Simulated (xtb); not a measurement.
Polarizability calculation of C3H9Al

C3H9Al, computed with PTB (xtb 6.7.1 later snapshot).

The geometry comes from this level: PBE0-D4/def2-TZVP.

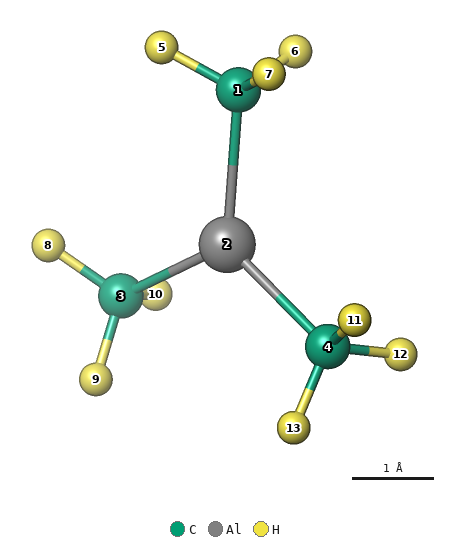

**Figure 1.** The structure (ball-and-stick view, seen at a tilt; atoms are numbered from 1 in the order of the input). Sticks mark near contacts. Bond lengths as drawn: Al–C 1.96 Å and C–H 1.09 to 1.10 Å.

**Summary**

| quantity | value |
| --- | --- |
| outcome | converged |
| electrons treated | 24 |
| HOMO | −10.81 eV |
| LUMO | 2.40 eV |
| dipole moment | 0.05 D |
| hardware | 1 thread of Arm Neoverse V1, 24 GiB of memory available, shared host |
| peak memory | 0.076 GiB |

**Input file (struc.xyz)**
```
13

C     -0.49410     1.70412    -0.82755
Al     0.04017    -0.00358    -0.03091
C      1.22137    -0.02720     1.53130
C     -0.68629    -1.68061    -0.73526
H      0.26336     2.48315    -0.70308
H     -1.40536     2.07482    -0.34154
H     -0.72391     1.61821    -1.89340
H      1.91695     0.81672     1.54608
H      1.80266    -0.95048     1.60714
H      0.62684     0.04351     2.45084
H     -0.90984    -1.62678    -1.80453
H     -1.63119    -1.91980    -0.23129
H     -0.02065    -2.53208    -0.56779
```

Command:
```bash
xtb struc.xyz --alpha --chrg 0 -u 0 --ptb | tee struc.out
```

**What the program printed**
```
* xtb version 6.7.1
   ID    Z sym.   atoms
    1    6 C      1, 3, 4
    2   13 Al     2
    3    1 H      5-13

           -------------------------------------------------
          |                Calculation Setup                |
           -------------------------------------------------

          program call               : xtb struc.xyz --alpha --chrg 0 -u 0 --ptb
          coordinate file            : struc.xyz
          omp threads                :                     1

           -------------------------------------------------
          |                      P T B                      |
           -------------------------------------------------

                              @@@ @

          ...................................................
          :                      SETUP                      :
          :.................................................:
          :  # atomic orbitals                  97          :
          :  # shells                           47          :
          :  # electrons                        24          :
          :  # open shells                       0          :
          :  max. iterations                     2          :
          :  Hamiltonian                       PTB          :
          :  PC potential                    false          :
          :  electronic temp.          300.0000000     K    :
          :  -> integral cutoff          0.2500000E+02      :
          :  verbosity level                     2          :
          ...................................................

          --- Calculation progress: ---
              1st iteration...
              2nd iteration...
          --- Two-step SCF done. ---

           -------------------------------------------------
          |                Property Printout                |
           -------------------------------------------------

    * Orbital Energies and Occupations

         #    Occupation            Energy/Eh            Energy/eV
      -------------------------------------------------------------
         1        2.0000           -0.8434790             -22.9522
         2        2.0000           -0.7836803             -21.3250
         3        2.0000           -0.7836392             -21.3239
         4        2.0000           -0.5837805             -15.8855
         5        2.0000           -0.4981141             -13.5544
         6        2.0000           -0.4961019             -13.4996
         7        2.0000           -0.4959878             -13.4965
         8        2.0000           -0.4832942             -13.1511
         9        2.0000           -0.4796936             -13.0531
        10        2.0000           -0.4796354             -13.0515
        11        2.0000           -0.3973732             -10.8131
        12        2.0000           -0.3972952             -10.8110 (HOMO)
        13                          0.0883343               2.4037 (LUMO)
        14                          0.1085167               2.9529
        15                          0.2149390               5.8488
        16                          0.2150132               5.8508
        17                          0.2844679               7.7408
        18                          0.2845136               7.7420
        19                          0.3111654               8.4672
        20                          0.3114646               8.4754
        21                          0.3115392               8.4774
        22                          0.3471094               9.4453
        23                          0.3487746               9.4906
       ...                                ...                  ...
        97                        115.3829614            3139.7302
      -------------------------------------------------------------
                  HL-Gap            0.4856295 Eh           13.2147 eV
             Fermi-level            0.0000000 Eh            0.0000 eV

    * Atomic partial charges (q)     Shell populations (p)
    ------------------------------------------------------------------------------------
      #  sym   q                     1          2          3          4          5
    ------------------------------------------------------------------------------------
      1  C    -0.33584               0.55962    0.29897    2.21914    1.11997    0.13814
      2  Al    0.70012               0.55391    0.15762    1.00029    0.21022    0.37784
      3  C    -0.33590               0.55962    0.29898    2.21918    1.11998    0.13814
      4  C    -0.33585               0.55962    0.29898    2.21914    1.11998    0.13813
      5  H     0.03278               0.67204    0.13464    0.16055
      6  H     0.03694               0.66767    0.13273    0.16266
      7  H     0.03278               0.67203    0.13463    0.16056
      8  H     0.03277               0.67201    0.13463    0.16058
      9  H     0.03268               0.67214    0.13466    0.16052
     10  H     0.03701               0.66758    0.13273    0.16268
     11  H     0.03277               0.67205    0.13463    0.16056
     12  H     0.03694               0.66767    0.13273    0.16266
     13  H     0.03279               0.67201    0.13464    0.16055
    ------------------------------------------------------------------------------------
      total:   0.00000

Wiberg/Mayer (AO) data.
largest (>0.10) Wiberg bond orders for each atom

 ---------------------------------------------------------------------------
     #   Z sym  total        # sym  WBO       # sym  WBO       # sym  WBO
 ---------------------------------------------------------------------------
     1   6      3.958 --     5      0.992     7      0.992     6      0.988
                             2      0.902
     2  13      2.809 --     1      0.902     4      0.902     3      0.902
     3   6      3.958 --     9      0.992     8      0.992    10      0.988
                             2      0.902
     4   6      3.958 --    13      0.992    11      0.992    12      0.988
                             2      0.902
     5   1      1.030 --     1      0.992
     6   1      1.038 --     1      0.988
     7   1      1.030 --     1      0.992
     8   1      1.030 --     3      0.992
     9   1      1.030 --     3      0.992
    10   1      1.038 --     3      0.988
    11   1      1.030 --     4      0.992
    12   1      1.038 --     4      0.988
    13   1      1.030 --     4      0.992
 ---------------------------------------------------------------------------

Topologies differ in total number of bonds
Writing topology from bond orders to xtbtopo.mol

 --------------------------------------
    Molecular dipole moment (a.u.)
    X        Y        Z
 --------------------------------------
   -0.0159   0.0014   0.0124
 --------------------------------------
    Total dipole moment (a.u. / Debye):
    0.0203   0.0515

 --------------------------------------
    Molecular quadrupole tensor: (a.u.)
         X         Y         Z
    X    1.9516
    Y   -0.4220   -2.2688
    Z   -4.2675    0.3372    0.3172

 --------------------------------------
    Numerical polarizability tensor: (a.u.)
         X         Y         Z
    X   52.0712    0.5869    5.8769
    Y    0.5869   59.3951   -0.4495
    Z    5.8769   -0.4495   54.9207
 --------------------------------------
    Total isotropic dipole polarizability (a.u. / Å³):
   55.4623   8.2187

------------------------------------------------------------------------
------------------------------------------------------------------------
 total:
 *  cpu-time:     0 d,  0 h,  0 min,  0.042 sec
 * ratio c/w:     0.962 speedup
 SCF:
 *  cpu-time:     0 d,  0 h,  0 min,  0.041 sec
 * ratio c/w:     0.961 speedup
```

**Standard error**
```
normal termination of xtb
```
